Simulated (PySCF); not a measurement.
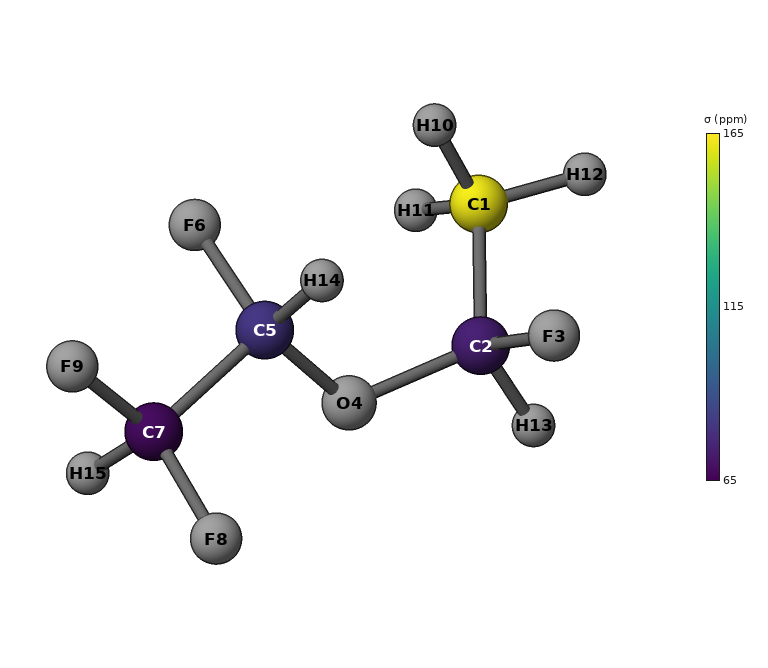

Atoms are coloured by their isotropic NMR shieldings (C only, the others grey). Geometry: an end point of a reaction path computed with GFN2-xTB. Method: GIAO PBE0/pcSseg-1 NMR shielding, non-relativistic, gas phase (PySCF 2.14.0).

> Which C atom is the most shielded (lowest chemical shift)?

C1 (162.1 ppm).

> Which C atom is the least shielded (highest chemical shift)?

C7 (68.5 ppm).

> How wide is the range of C shifts?

93.6 ppm.

Give the isotropic NMR shieldings of the C atoms atom by atom.

| atom | σ (ppm) |
| --- | --- |
| C1 | 162.1 |
| C2 | 74.3 |
| C5 | 80.9 |
| C7 | 68.5 |

Cost: the PBE0/pcSseg-1 NMR shielding run behind this (15 atoms in its input) needed 23 s (wall time) on one thread of Intel Xeon Platinum 8488C, with a peak memory of 0.89 GiB. The host was shared with other jobs.
